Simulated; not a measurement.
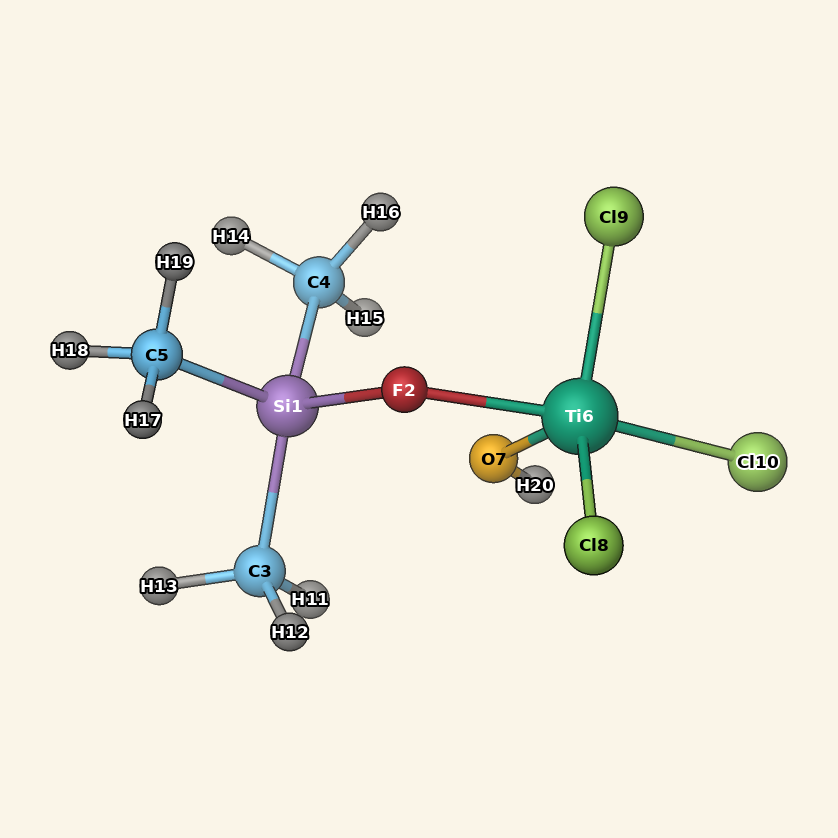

Source: calculation with the program.

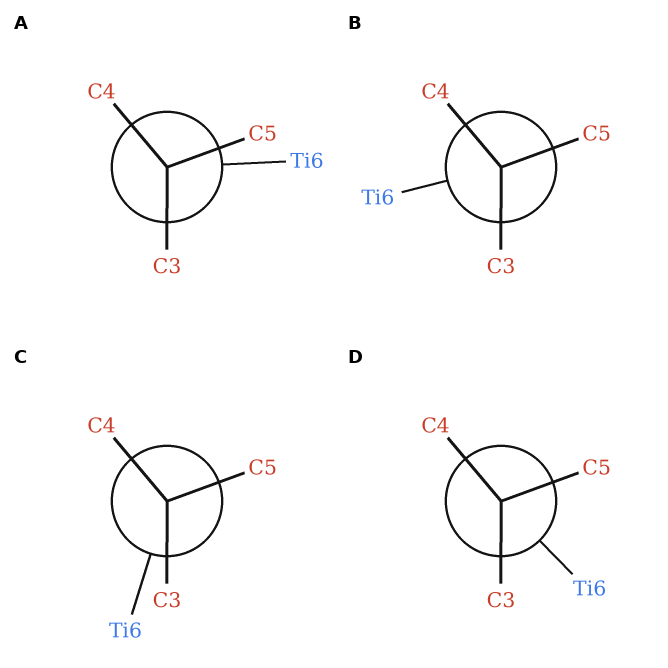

Depth is shown by fading: the farther an atom, the more it takes the colour of the background. Bonds that would overlap in a projection are set slightly apart. The species is neutral and a spin singlet. Geometry: start.

> Which Newman projection shows the view along Si1–F2, with Si1 in front?

B. The torsion angle C3–Si1–F2–Ti6 is 76°, synclinal (gauche).

Time and hardware: the PBE0-D4/def2-SVP run behind this (20 atoms in its input) took 80 s of wall time on one NVIDIA H100 GPU, with 11 threads of AMD EPYC 7R13. The host was shared, so the time is rough. The program was a development build.
